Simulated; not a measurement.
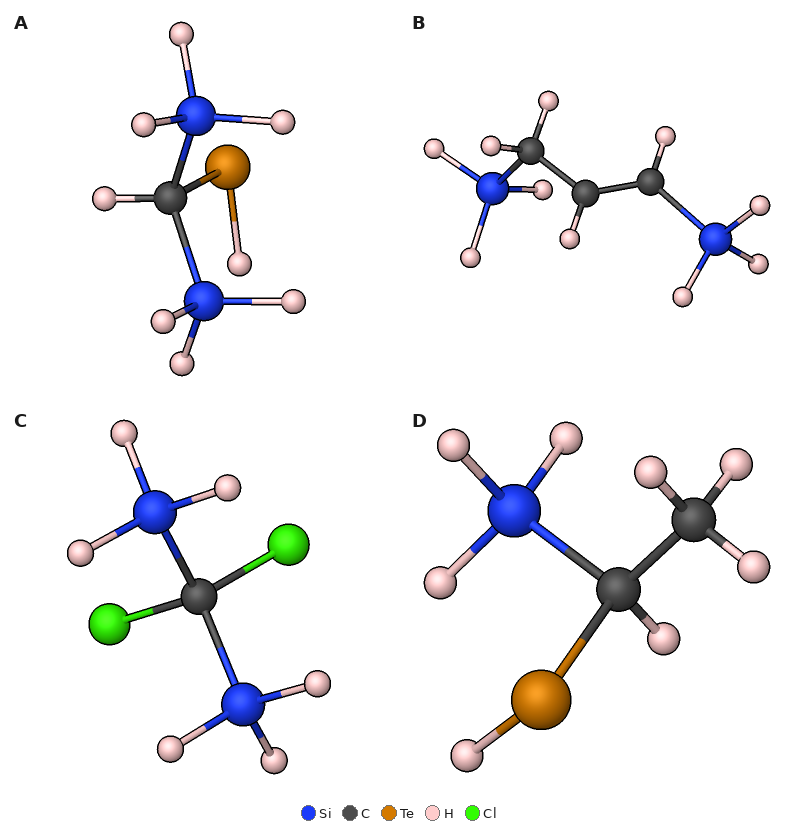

Simulated data, not a measurement (program: the program).

Match each picture to its SMILES.
(1) C[C@H]([SiH3])[TeH]
(2) [SiH3]/C=C/C[SiH3]
(3) [SiH3]C([SiH3])(Cl)Cl
(4) [SiH3]C([SiH3])[TeH]

Answer. A is (4), B is (2), C is (3), D is (1).

Time and hardware: 4 timed runs behind this (inputs of 11 to 15 atoms) needed 8.5 to 41 s of wall time each, on 4 threads of Arm Neoverse V1. The hosts were shared, so the times are rough. The program was a development build.
